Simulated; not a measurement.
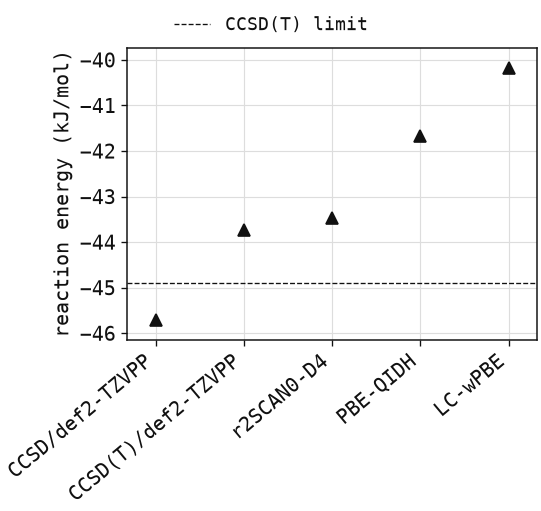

Electronic reaction energy of C₂H₉NSi (CN(C)[SiH3]) + BHOCl₂ (OB(Cl)Cl) → BSiH₃OCl₂ ([SiH3]OB(Cl)Cl) + C₂H₇N (CNC) (SMILES in brackets) at several levels (functionals in def2-TZVPP unless a basis is named), isolated molecules at PBE0-D4 triple-zeta geometries, minima by their frequencies, no zero-point or thermal terms. The line is frozen-core CCSD(T) at the basis limit (MP2 extrapolated from triple and quadruple zeta, plus CCSD(T) less MP2 in a smaller set). PBE-QIDH holds a correlation term that converges slowly with the basis, so part of the distance to the limit is basis error. No dispersion term is added to PBE-QIDH and LC-wPBE. The distance of CCSD/def2-TZVPP and CCSD(T)/def2-TZVPP to the limit includes basis error.

What do zero-point energy and temperature add?

Zero-point change 1.6 kJ/mol; at 298.15 K and 1 bar the CCSD(T) limit plus thermal terms gives an enthalpy of reaction of −42.6 and a free energy of −44.1 kJ/mol (harmonic PBE0-D4 modes, ideal gas).

Which level comes closest to the line (CCSD(T) limit), and which misses most?

Closest CCSD/def2-TZVPP (−45.7 kJ/mol), against −44.9 kJ/mol; farthest LC-wPBE (−40.2 kJ/mol).

Note: one conformer of each flexible molecule.
